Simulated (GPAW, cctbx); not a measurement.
# Structure factors of HfC by PBE, LDA, revPBE and r²SCAN

HfC in the cubic space group Fm3̄m, with a = 4.661 Å. The same cell was run with PBE, LDA, revPBE and r²SCAN in GPAW, and the bars show how far three structure factors of the conventional cell lie from those by PBE. The geometry is the one relaxed with PBE. Core electrons are frozen as in free atoms, for r²SCAN as in those by PBE.

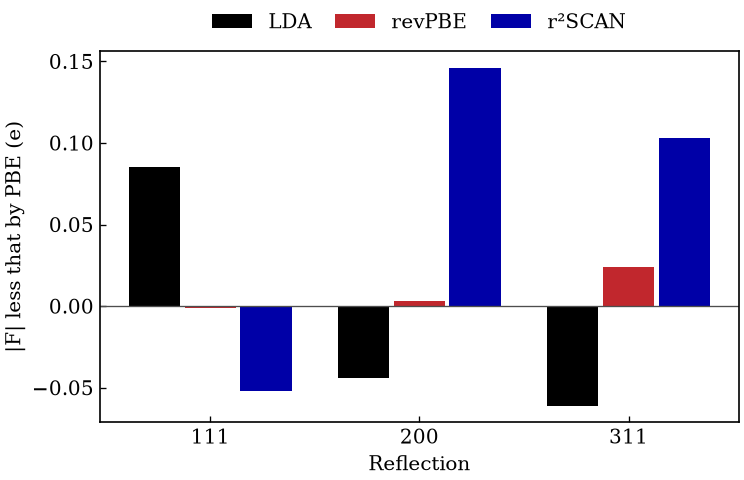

| functional | F(111) (e) | F(200) (e) | F(311) (e) |
| --- | --- | --- | --- |
| PBE | 230.588 | 253.354 | 193.158 |
| LDA | 230.673 | 253.310 | 193.097 |
| revPBE | 230.587 | 253.357 | 193.182 |
| r²SCAN | 230.536 | 253.500 | 193.261 |

The largest difference is 0.146 e, by r²SCAN on 200. For comparison, bonding itself changes |F| of 200 by 0.781 e with PBE, so the choice of functional is a small correction to it.

Values given without a source come from calculations.

Run times and hardware (HfC), on shared hosts:

| program | run | level | atoms | k-mesh | cutoff | hardware | runs | wall time |
| --- | --- | --- | --- | --- | --- | --- | --- | --- |
| GPAW | SCF and density | PBE | 2 | 9×9×9 | 550 eV | 4 MPI ranks of Arm Neoverse V1 | 1 | 6.8 s |
| cctbx | structure factors | – | – | – | – | 1 thread of Arm Neoverse V1 | 4 | 0.26 to 0.38 s each |
| GPAW | SCF and density | LDA | 2 | 9×9×9 | 550 eV | 4 MPI ranks of Arm Neoverse V1 | 1 | 6.9 s |
| GPAW | SCF and density | revPBE | 2 | 9×9×9 | 550 eV | 4 MPI ranks of Arm Neoverse V1 | 1 | 7 s |
| GPAW | SCF and density | r2SCAN | 2 | 9×9×9 | 550 eV | 4 MPI ranks of Arm Neoverse V1 | 1 | 12 s |

Each time is that of one step. Some steps read the files of earlier runs, which need not all be listed here.
